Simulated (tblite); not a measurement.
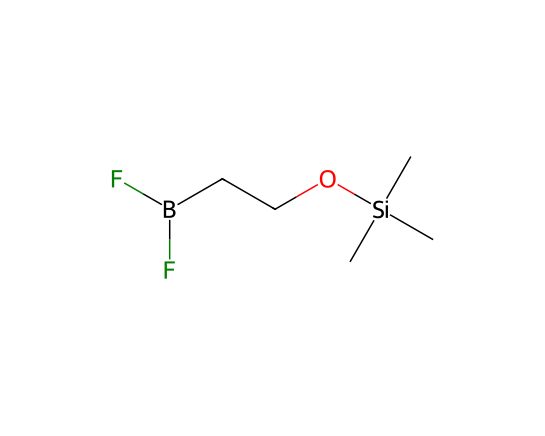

Simulated data, not a measurement (program: tblite).

2D structure.

### Give its SMILES.

C[Si](C)(C)OCCB(F)F

### Give the formula, hydrogens included.

C5H13BF2OSi.

The GFN2-xTB harmonic vibrations run behind this (23 atoms in its input) needed 1.2 s on one thread of Arm Neoverse V1, with a peak memory of 0.18 GiB. The host was shared, so the time is rough.
